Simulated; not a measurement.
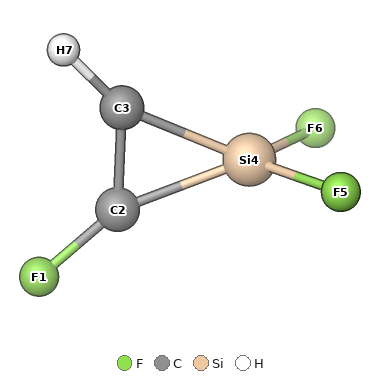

The system is C₂HF₃Si (SMILES FC1=C[Si]1(F)F) with the probe Ag+; the picture shows it without the atoms that are moved over the map. The probe is moved over the plane through the molecule's long axis and the normal of its main plane. First axis: x of the probe's Ag atom. Second axis: z of the probe's Ag atom. Nothing is relaxed (molecule and probe rigid). The grid has 15 × 15 points. At 42 points there is no value (left out of the scan, as a rule where atoms come close). Points are written as (first, second). Energies: kJ/mol, counted from the lowest grid point. Energies and slopes of some neighbouring points disagree (a jump in structure or state, or too coarse a mesh). Computed with an electronic-structure code, RHF/def2-SVP.

Range: x of the probe's Ag atom from −5.46 to 5.46 Å; z of the probe's Ag atom from −5.46 to 5.46 Å.

What will the energy surface look like?

The lowest grid point is at (3.90 Å, −0.78 Å) [nearest 2 F at 2.64 Å]. The highest grid point, (−3.12 Å, 0.78 Å) [nearest 1 F at 1.69 Å], lies 451 kJ/mol above the lowest.

| z of the probe's Ag atom ↓, x of the probe's Ag atom → | −5.46 | −4.68 | −3.90 | −3.12 | −2.34 | −1.56 | −0.78 | 0.00 | 0.78 | 1.56 | 2.34 | 3.12 | 3.90 | 4.68 | 5.46 |
| --- | --- | --- | --- | --- | --- | --- | --- | --- | --- | --- | --- | --- | --- | --- | --- |
| 5.46 | 55 | 57 | 60 | 62 | 63 | 64 | 64 | 63 | 61 | 59 | 57 | 55 | 53 | 52 | 50 |
| 4.68 | 56 | 58 | 61 | 63 | 66 | 67 | 66 | 64 | 62 | 60 | 59 | 56 | 53 | 51 | 49 |
| 3.90 | 55 | 57 | 60 | 64 | 73 | 96 | 95 | 68 | 59 | 59 | 59 | 56 | 53 | 50 | 48 |
| 3.12 | 53 | 54 | 56 | 64 | 165 | – | – | 223 | 70 | 57 | 59 | 56 | 51 | 48 | 46 |
| 2.34 | 49 | 48 | 48 | 68 | – | – | – | – | 303 | 108 | 71 | 53 | 45 | 43 | 43 |
| 1.56 | 42 | 37 | 33 | 82 | – | – | – | – | – | – | 199 | 58 | 33 | 35 | 38 |
| 0.78 | 34 | 22 | 36 | 451 | – | – | – | – | – | – | – | 133 | 19 | 24 | 32 |
| 0.00 | 27 | 10 | 188 | – | – | – | – | – | – | – | – | 300 | 9 | 15 | 28 |
| −0.78 | 23 | 6 | 323 | – | – | – | – | – | – | – | – | 209 | 0 | 12 | 26 |
| −1.56 | 24 | 6 | 96 | – | – | – | – | – | – | – | 352 | 36 | 2 | 16 | 27 |
| −2.34 | 28 | 14 | 4 | 97 | 337 | 246 | 102 | 94 | 120 | 98 | 42 | 13 | 15 | 24 | 31 |
| −3.12 | 33 | 25 | 15 | 7 | 11 | 21 | 33 | 45 | 50 | 44 | 32 | 27 | 28 | 31 | 34 |
| −3.90 | 37 | 33 | 29 | 26 | 26 | 32 | 39 | 45 | 47 | 44 | 39 | 36 | 35 | 36 | 37 |
| −4.68 | 40 | 38 | 37 | 36 | 37 | 40 | 43 | 46 | 46 | 45 | 42 | 40 | 39 | 39 | 40 |
| −5.46 | 42 | 41 | 41 | 41 | 41 | 43 | 44 | 46 | 46 | 45 | 43 | 42 | 41 | 41 | 41 |

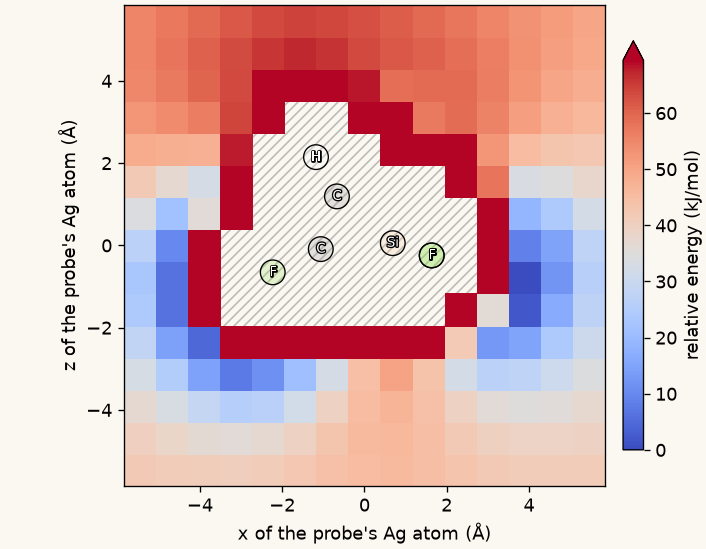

In the figure: one coloured cell a grid point, labelled circles for the molecule's atoms, projected on the plane, one colour for all values above the top of the scale, hatched blanks where no value was computed.

Each point was launched as `dft run input.yaml --threads 1 --pin off --max-ram 2560MiB --backend cpu --events-out ev --progress --plain --runs-dir out`. The whole map (183 points run) took 8.2 min on 1 thread of Arm Neoverse V2, with other jobs on the host.
